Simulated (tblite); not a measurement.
## Run report: C₃H₅NO₄Si, frequency calculation

System: C₃H₅NO₄Si.
Method: GFN2-xTB harmonic vibrations, gas phase (tblite 0.8.0).

It belongs to a series of runs on one base structure; here: H on Si replaced by CH2CN.

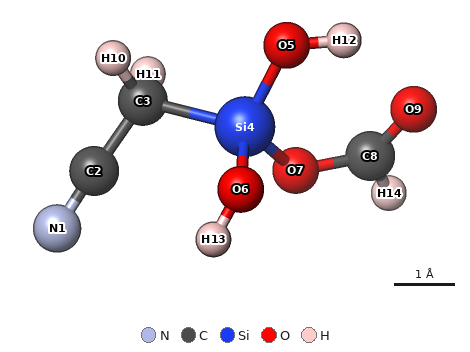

Fig. 1: The structure (ball-and-stick view, seen at a tilt; atoms are numbered from 1 in the order of the input). Bond lengths as drawn: C–C 1.43 Å, C–H 1.09 to 1.10 Å, C–N 1.14 Å, C–O 1.20 to 1.31 Å, C–Si 1.91 Å, H–O 0.95 to 0.96 Å and O–Si 1.61 to 1.69 Å.

Input file:
```
{"job": {"kind": "ir", "xc": "GFN2-xTB", "basis": "xTB"}, "charge": 0, "multiplicity": 1}
N     -2.182351    -1.661064     2.071775
C     -1.907243    -1.282078     1.027759
C     -1.533435    -0.766063    -0.252074
Si    -0.144586     0.527589    -0.066223
O     -0.061476     1.378812    -1.424572
O     -0.346792     1.518188     1.191832
O      1.260084    -0.371442     0.201715
C      2.421558    -0.155495    -0.362762
O      2.667396     0.701396    -1.160761
H     -2.404552    -0.288943    -0.700929
H     -1.234681    -1.596066    -0.892435
H      0.803739     1.667948    -1.730386
H     -0.508398     1.210113     2.080886
H      3.170060    -0.883368    -0.005991
```

The first line tells a small driver script what to run in tblite; the rest is the geometry in Å.

Machine: 1 CPU thread, shared host.

Launched with:
```bash
OMP_NUM_THREADS=1 python <driver script> task.json out
```

Output:
```
mode    cm-1     km/mol
  1      23.8      5.57
  2      31.7      4.18
  3      89.6     14.66
  4     140.8      4.45
  5     155.5      6.48
  6     175.2      4.79
  7     184.0      4.91
  8     259.5     19.67
  9     269.0     98.51
 10     292.1     29.56
 11     326.0    109.00
 12     374.6      5.00
 13     403.2    160.14
 14     484.5     17.08
 15     607.9     42.04
 16     721.1     33.90
 17     726.8     53.35
 18     757.1     96.30
 19     779.2    279.32
 20     871.8    378.85
 21     915.3    240.69
 22     946.8     13.58
 23    1000.9    214.66
 24    1013.7      6.23
 25    1072.9      7.86
 26    1195.7    287.70
 27    1204.1    345.38
 28    1361.2     21.84
 29    1401.8     15.82
 30    1770.8    544.48
 31    2405.0    281.89
 32    2825.3     97.30
 33    2990.3      6.92
 34    2999.2      5.07
 35    3511.3    109.94
 36    3650.5     54.97
```

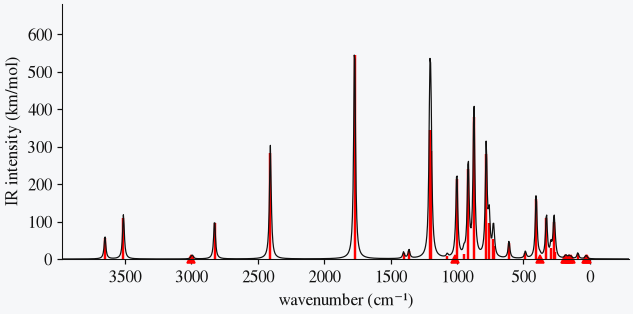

Fig. 2: Harmonic infrared spectrum, unscaled: sticks (degenerate modes added up, dark ones marked on the axis) with a Lorentzian envelope of 16 cm⁻¹ full width, scaled to the tallest stick. 36 modes from 24 to 3650 cm⁻¹, none imaginary. The strongest line is at 1771 cm⁻¹ (544 km/mol).

Summary:

- outcome: converged
- total energy: −816.0957 eV
- zero-point energy: 54.2350 kcal/mol
- wall time: 0.8 s
- peak memory: 0.18 GiB

Hardware: one thread of Arm Neoverse N1. The machine was shared with other jobs.
